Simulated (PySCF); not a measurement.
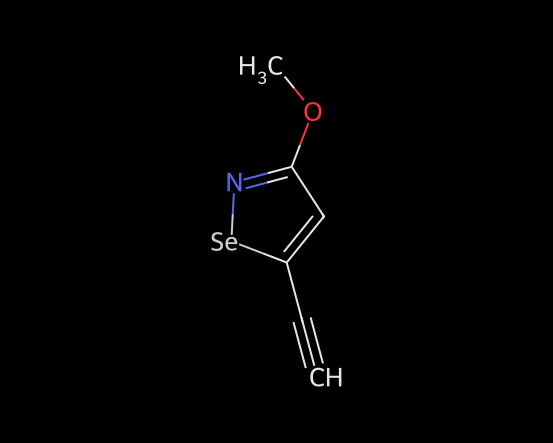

Computed geometry: GFN2-xTB optimisation. No frequency run is at hand to confirm it as a minimum. Properties computed with B3LYP/def2-SVPD, gas phase (PySCF 2.14.0). Excitations: vertical, linear response.

What is the dipole moment?

Answer. 0.60 D.

Estimate the lowest vertical singlet excitation.

Answer. 4.17 eV.

What is the HOMO energy (Kohn–Sham orbital)?

Answer. −6.51 eV.

What is the mean static polarisability?

Answer. 111.3 bohr³.

The geometry is semi-empirical. Around Se such bond lengths and angles can be off by a tenth of an ångström or more and by several degrees, and values that hang on the shape move with them.

Time and hardware: the TDDFT B3LYP/def2-SVPD run behind this (14 atoms in its input) took 51 s (wall time) on one thread (processor not recorded).
